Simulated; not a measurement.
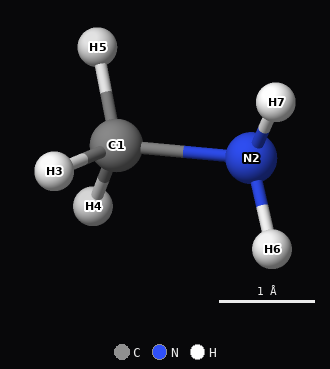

*The structure as given in the input (ball-and-stick view, seen at a tilt; atoms are numbered from 1 in the order of the input).*

Bond lengths as drawn: C–H 1.09 to 1.10 Å, C–N 1.45 Å and H–N 1.01 Å.

Run report: CH$_{5}$N, single-point calculation

System: CH$_{5}$N.
Method: PBE/6-31G*, RKS, dispersion D4.

**The input**
```yaml
crystal:
  periodic: [false, false, false]
  atoms:
    - {symbol: C, position_ang: [0.338540, 1.131140, -0.320720]}
    - {symbol: N, position_ang: [1.593360, 1.857700, -0.409470]}
    - {symbol: H, position_ang: [0.232550, 0.519140, 0.586770]}
    - {symbol: H, position_ang: [0.256300, 0.475010, -1.186910]}
    - {symbol: H, position_ang: [-0.478900, 1.851510, -0.352610]}
    - {symbol: H, position_ang: [2.373750, 1.209300, -0.394750]}
    - {symbol: H, position_ang: [1.696040, 2.477760, 0.387340]}
basis:
  gaussian:
    orbitals: "6-31G*"
    ghost_atoms: [{symbol: C, position_ang: [-2.450470, -4.767210, 0.858810]}, {symbol: C, position_ang: [-2.881070, -3.674930, 0.642010]}, {symbol: H, position_ang: [-2.071500, -5.728130, 1.046330]}, {symbol: H, position_ang: [-3.257120, -2.713880, 0.450260]}]
total_charge: 0
magnetization:
  spin_polarized: false
  initial_magnetization: 0
hamiltonian:
  xc: pbe
  dispersion: d4
```

Run on 1 thread of Intel Xeon @ 2.70GHz, 189 GiB of memory available, shared host.

Launched with:
```bash
dft run input.yaml --threads 1 --pin off --max-ram 2610MiB --events-out events.jsonl --progress --plain --runs-dir runs
```

**The program's output**
```
Functional definition: PBE
  name "PBE"
  parameter kappa = 0.804
  parameter beta = 0.06672455060314922
  exchange = pbe_x(kappa = kappa, mu = beta*pi^2/3)
  correlation = pbe_c(beta = beta)
853 factors; their error is unknown
mean field evaluation 1: about -2597.5027 eV, gradient 5.7e1 eV
mean field evaluation 2: about -2586.7726 eV, gradient 8.7e1 eV
mean field evaluation 4: about -2604.5771 eV, gradient 4.2e0 eV
mean field evaluation 8: about -2604.5792 eV, gradient 4.2e-2 eV
mean field -2604.57917361 eV, -95.7165191831 hartree, gradient 1.8e-5 eV, S^2 0.000000; 0 other end points of the search recorded, 0 dependent functions left out
reference -2604.57919060 eV, -95.7165198074 hartree; 9, 9 occupied and 65, 65 virtual orbitals, 853 factors
Total energy: -2604.63600081 eV, -95.7186075441 hartree
```

**Summary**

| quantity | value |
| --- | --- |
| outcome | converged |
| total energy | −95.718608 hartree |
| SCF energy | −95.716520 hartree |
| dispersion energy | −0.002088 hartree |
| basis functions | 74 |
| SCF solution under orbital rotations | stable |
| wall time | 1.3 s |
| peak memory | 0.1 GiB |
